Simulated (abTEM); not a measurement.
# High-resolution microscope picture of TiSe along [210]

TiSe, hexagonal, space group P6₃/mmc (No. 194), with a = 3.428 Å and c = 6.777 Å. Simulated picture (abTEM, multislice) for a parallel beam of 300 keV electrons through 18 Å of crystal, with a spherical aberration of 2.0 µm and a 35 mrad aperture. Underfocus counts as positive. On the right, the intensity at the marked columns in five pictures at separate settings of the focus.

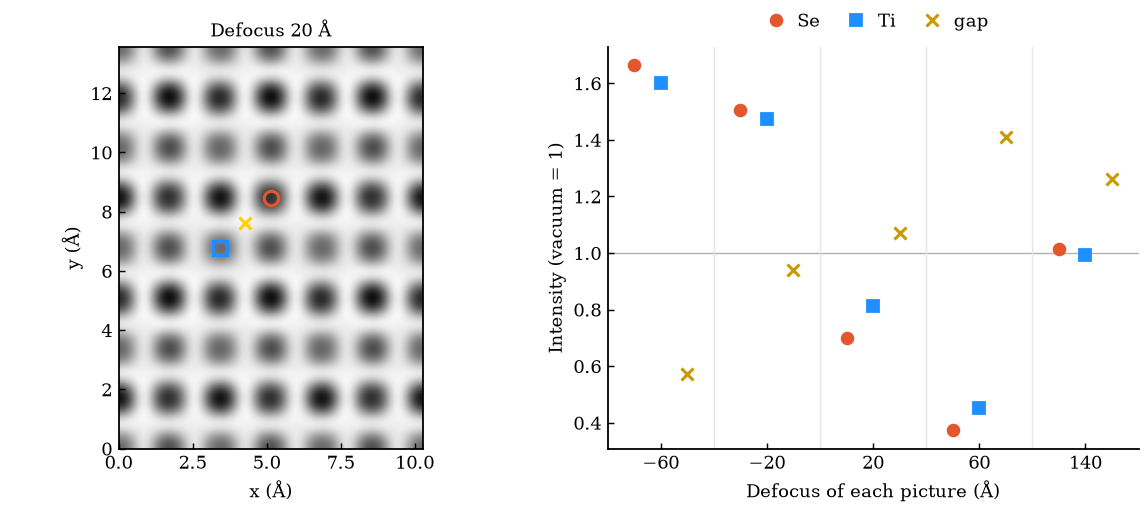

The Se column is dark at a defocus of 60 Å (0.37 of the vacuum level) and bright at −60 Å (1.66). So a spot's brightness alone doesn't tell whether an atom sits there. In the picture shown, the darkest of these places is the Se column (0.70) and the brightest the gap (1.07). Whether TiSe takes this structure at room conditions isn't tested here.

Measured cost: 7.8 s on 1 thread of Arm Neoverse N1, shared host (abTEM, HRTEM image, TiSe).
